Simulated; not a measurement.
CH3B and related structures: several calculations on one system

## 1. Relaxation

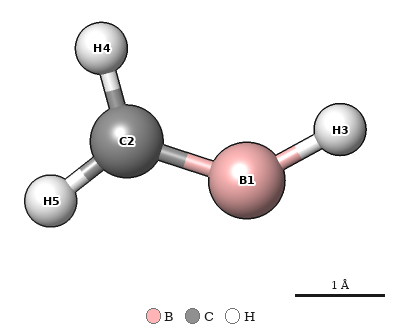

Starting structure of CH$_{3}$B. Style: ball-and-stick. Shown face on.

It is one of the separated products of a reaction.

Theory: RKS PBE0-D4/def2-TZVP.

Input
```yaml
crystal:
  periodic: [false, false, false]
  atoms:
    - {symbol: B, position_ang: [0.096977, -0.539880, 0.918460]}
    - {symbol: C, position_ang: [0.900762, -1.678750, 0.642075]}
    - {symbol: H, position_ang: [-0.729488, -0.298176, 1.755298]}
    - {symbol: H, position_ang: [0.864487, -2.586791, 1.235266]}
    - {symbol: H, position_ang: [1.617043, -1.733484, -0.179587]}
basis:
  gaussian: {orbitals: def2-TZVP}
hamiltonian: {xc: pbe0, dispersion: d4}
relax: {f_tol: 0.005, max_steps: 200}
```

Run as
```bash
dft run in.yaml --threads 4 --pin off --events-out ev --progress --plain --max-ram 9574MiB
```

> Predict the outcome.

The largest move after the best rigid fit is that of H3, 0.37 Å. Largest moves by element: H 0.37 Å, B 0.36 Å, C 0.08 Å. Some distances before and after: B1–C2 1.421 → 1.374 Å, B1–H3 1.201 → 1.175 Å. Among the angles between lasting bonds that change: C2–B1–H3 133.3° → 180.0°. After 6 geometry steps the energy has fallen by 82.1 kJ/mol. Largest force component: 3.8 eV/Å at the start, 0.001 eV/Å at the end.

The structure at the end:

```xyz
5

B     0.0267   -0.7977    1.1552
C     0.9004   -1.7490    0.6862
H    -0.7205    0.0160    1.5563
H     1.0052   -2.7252    1.1508
H     1.5379   -1.5813   -0.1770
```

The end point in the same view:

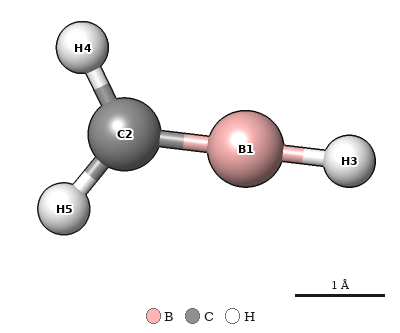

## 2. Relaxation

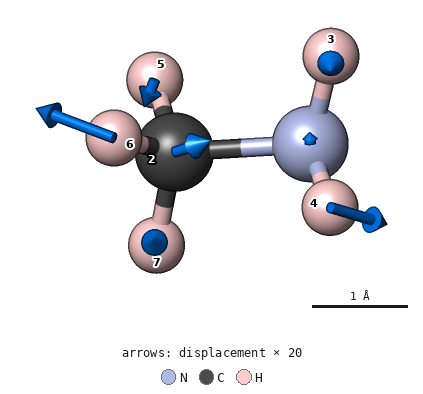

This is a relaxation of CH₅N. The starting structure is drawn; blue arrows show the displacements, magnified 20 times. The two geometries are superimposed by the best rigid fit.

The picture is a ball-and-stick view, seen at a tilt.

It is one of the separated products of a reaction.

All numbers below come from an electronic-structure code, RKS PBE0-D4/def2-TZVP.

Input
```yaml
crystal:
  periodic: [false, false, false]
  atoms:
    - {symbol: N, position_ang: [0.273403, 0.695789, -0.075111]}
    - {symbol: C, position_ang: [-0.929475, 0.995660, -0.874813]}
    - {symbol: H, position_ang: [1.052788, 0.459560, -0.684723]}
    - {symbol: H, position_ang: [0.548233, 1.524107, 0.447457]}
    - {symbol: H, position_ang: [-1.170886, 0.112112, -1.462655]}
    - {symbol: H, position_ang: [-0.769385, 1.855129, -1.528822]}
    - {symbol: H, position_ang: [-1.754558, 1.194726, -0.192844]}
basis:
  gaussian: {orbitals: def2-TZVP}
hamiltonian: {xc: pbe0, dispersion: d4}
relax: {f_tol: 0.005, max_steps: 200}
```

Command:
```bash
dft run in.yaml --threads 4 --pin off --events-out ev --progress --plain --max-ram 9574MiB
```

Question: Which element moves most?

Answer: Hydrogen: up to 0.051 Å, against 0.025 Å for carbon.

Question: Describe the change and its energy.

Answer: The largest move after the best rigid fit is that of H6, 0.051 Å. By element the largest moves are H 0.051 Å, C 0.025 Å, N 0.007 Å. Near-neighbour distances that change, for instance: N1–C2 1.475 → 1.453 Å, C2–H6 1.092 → 1.100 Å, N1–H3 1.017 → 1.012 Å, C2–H5 1.088 → 1.092 Å. Bond angles that change, for instance: N1–C2–H6 111.4° → 115.4°, H5–C2–H6 110.4° → 107.7°. Over 5 geometry steps the energy falls by 0.025 eV. The largest force component goes from 0.97 to 0.0018 eV/Å. Cost: 7.5 s on 4 threads of Intel Xeon @ 2.50GHz, with other jobs on the host.

## 3. Reaction

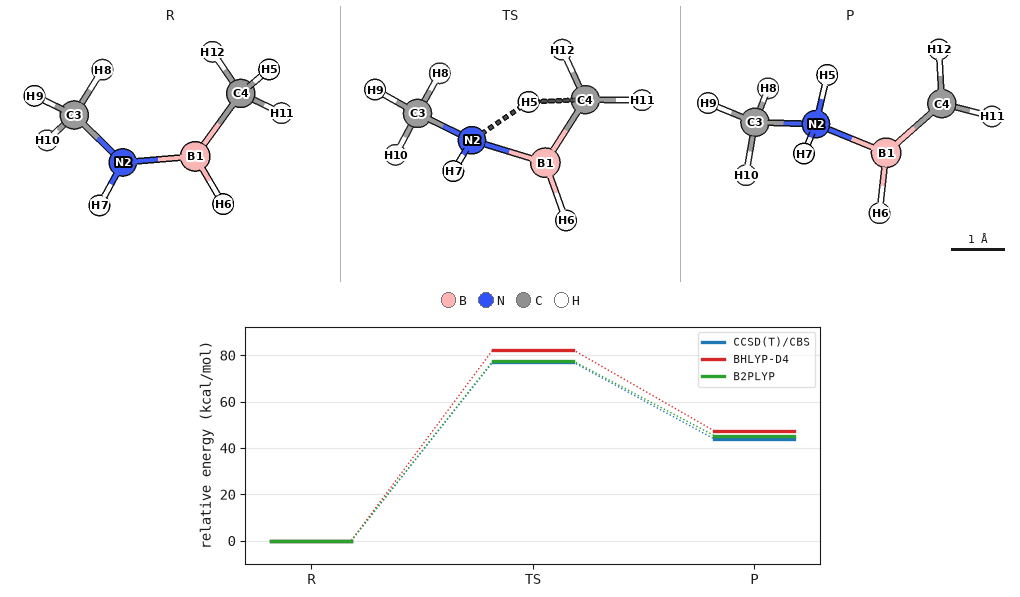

A reaction step of C₂H₈BN, with its energy diagram. A ball-and-stick model, seen at a tilt. Dashed sticks mark bonds that form or break.

Stationary points at PBE0-D4/def2-TZVP, single-point energies with CCSD(T)/CBS, BHLYP-D4, B2PLYP (def2-TZVPP where no basis is named). The energies are electronic, without zero-point or thermal terms, and both ends are the minima reached downhill from the saddle, with any fragments still in contact. CCSD(T)/CBS stands for a frozen-core estimate: MP2 correlation extrapolated from def2-TZVPP and def2-QZVPP, CCSD(T) minus MP2 from the smaller set.

**What happens, and what does it cost?**

From R over the saddle to P, a bond forms: N2–H5 (3.33 → 1.33 → 1.02 Å). A bond breaks: C4–H5 (1.10 → 1.55 → 2.52 Å). The saddle has one imaginary mode, 1684i cm⁻¹. With CCSD(T)/CBS the barrier is 77.1 kcal/mol from R and 33.3 kcal/mol from P, and P lies 43.9 kcal/mol above R.

| level | barrier from R (kcal/mol) | barrier from P (kcal/mol) | P less R (kcal/mol) |
| --- | --- | --- | --- |
| CCSD(T)/CBS | 77.1 | 33.3 | 43.9 |
| BHLYP-D4 | 82.4 | 35.1 | 47.3 |
| B2PLYP | 77.6 | 32.3 | 45.3 |

Against CCSD(T)/CBS, B2PLYP comes closest on the barrier from R (+0.5 kcal/mol) and BHLYP-D4 misses most (+5.3 kcal/mol).

## 4. Path

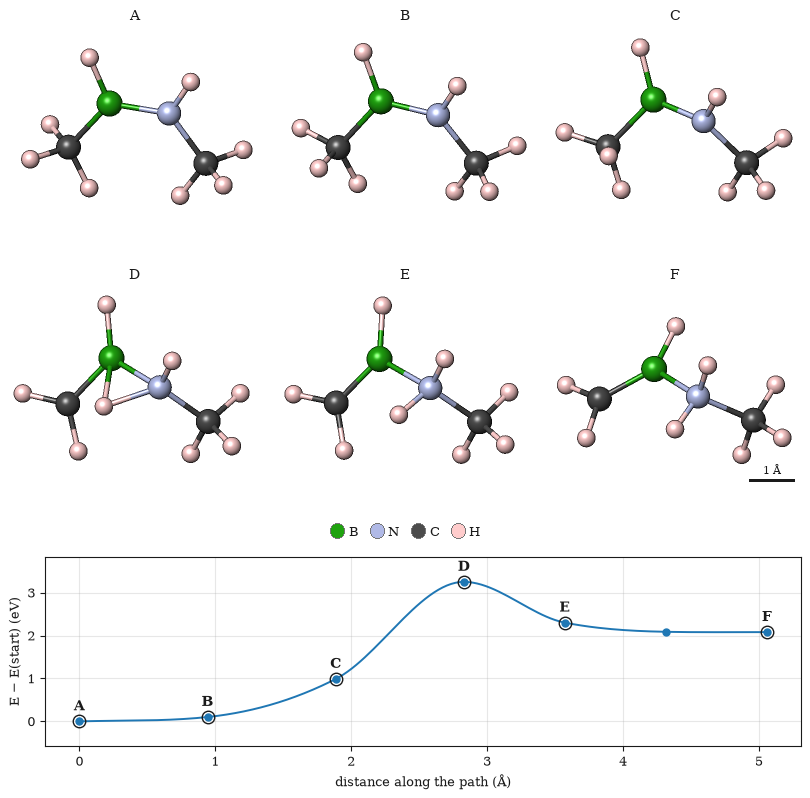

A search for the minimum-energy path of C$_{2}$H$_{8}$BN by the nudged elastic band. Images are numbered from 0 (start) to 6 (end). Frames A to F are images 0, 1, 2, 3, 4, 6. A ball-and-stick model, seen at a tilt.

Computed with an electronic-structure code, RKS PBE0-D4/def2-SVP.

Input
```yaml
crystal:
  periodic: [false, false, false]
  atoms:
    - {symbol: B, position_ang: [0.399154, -0.031923, 0.969793]}
    - {symbol: N, position_ang: [-0.394793, 0.921700, 0.337663]}
    - {symbol: C, position_ang: [-0.922945, 0.922238, -1.005609]}
    - {symbol: C, position_ang: [0.902338, -1.364334, 0.310110]}
    - {symbol: H, position_ang: [1.996817, -1.401832, 0.344591]}
    - {symbol: H, position_ang: [0.702166, 0.219991, 2.106934]}
    - {symbol: H, position_ang: [-0.652501, 1.738498, 0.868127]}
    - {symbol: H, position_ang: [-0.611504, 0.018851, -1.527117]}
    - {symbol: H, position_ang: [-0.562274, 1.782500, -1.578480]}
    - {symbol: H, position_ang: [-2.017257, 0.950776, -1.006694]}
    - {symbol: H, position_ang: [0.564570, -2.220437, 0.904653]}
    - {symbol: H, position_ang: [0.596129, -1.536029, -0.723973]}
basis:
  gaussian: {orbitals: def2-SVP}
hamiltonian: {xc: pbe0, dispersion: d4}
neb:
  images: 5
  climbing: true
  max_iterations: 40
  initial_path: idpp
  final_atoms:
    - {symbol: B, position_ang: [0.096977, -0.539880, 0.918460]}
    - {symbol: N, position_ang: [0.273403, 0.695789, -0.075111]}
    - {symbol: C, position_ang: [-0.929475, 0.995660, -0.874813]}
    - {symbol: C, position_ang: [0.900762, -1.678750, 0.642075]}
    - {symbol: H, position_ang: [1.052788, 0.459560, -0.684723]}
    - {symbol: H, position_ang: [-0.729488, -0.298176, 1.755298]}
    - {symbol: H, position_ang: [0.548233, 1.524107, 0.447457]}
    - {symbol: H, position_ang: [-1.170886, 0.112112, -1.462655]}
    - {symbol: H, position_ang: [-0.769385, 1.855129, -1.528822]}
    - {symbol: H, position_ang: [-1.754558, 1.194726, -0.192844]}
    - {symbol: H, position_ang: [0.864487, -2.586791, 1.235266]}
    - {symbol: H, position_ang: [1.617043, -1.733484, -0.179587]}
```

Launched with:
```bash
dft run in.yaml --threads 4 --pin off --events-out ev --progress --plain --max-ram 9574MiB
```

**What happens along the path, and what is the barrier?**

A hydrogen atom shifts from one atom to another. Breaking: C–H (1.10 → 2.52 Å). Forming: H–N (3.33 → 1.02 Å). The energy climbs by 3.25 eV to image 3 and then falls by 1.17 eV, so the end point sits at +2.08 eV. The band converged in 19 iterations. The largest component of the band force went from 3.4 to 0.034 eV/Å. The climbing image converged on the top of the path. The largest force component is 0.40 eV/Å at the start and 0.38 eV/Å at the end; unless such forces sit on atoms held in place, that end is no minimum, and the barrier measured from it can be far off.

The run took 4.7 min on 4 threads of Intel Xeon @ 2.50GHz, with other jobs on the host.
